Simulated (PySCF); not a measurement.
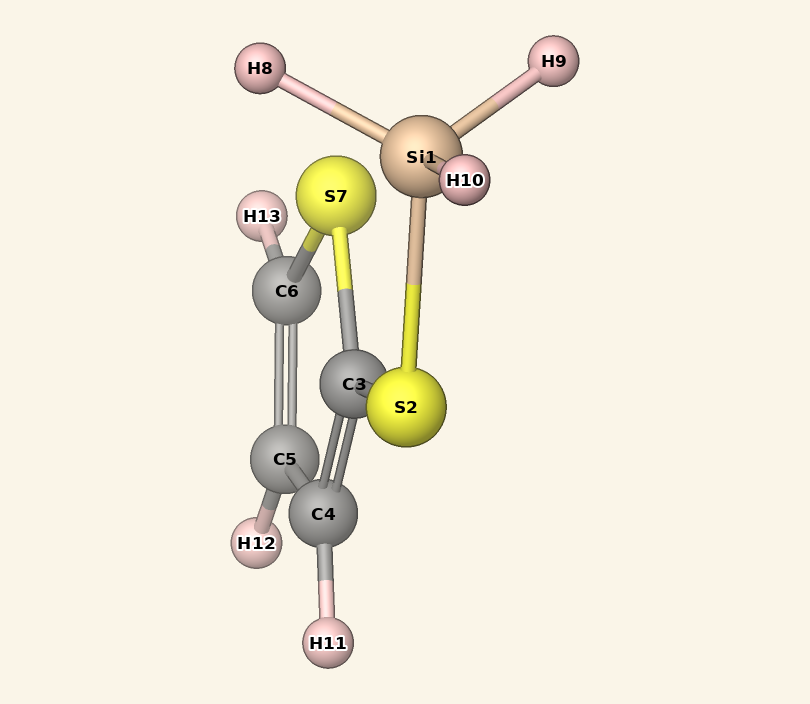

C3 lies behind S2. The molecule seen a little off the S2–C3 bond, S2 in front. Depth is shown by fading: the farther an atom, the more it takes the colour of the background. Computed geometry: PBE0-D3(BJ)/def2-SVP optimisation. No frequency run is at hand to confirm it as a minimum.

Q: What is the torsion angle Si1–S2–C3–S7? The sign is positive where the front bond must turn clockwise to cover the back bond.

A: 4°, synperiplanar (eclipsed).

The PBE0-D3(BJ)/def2-SVP geometry optimisation behind this (13 atoms in its input) took 52 s (wall time) on one thread (processor not recorded).
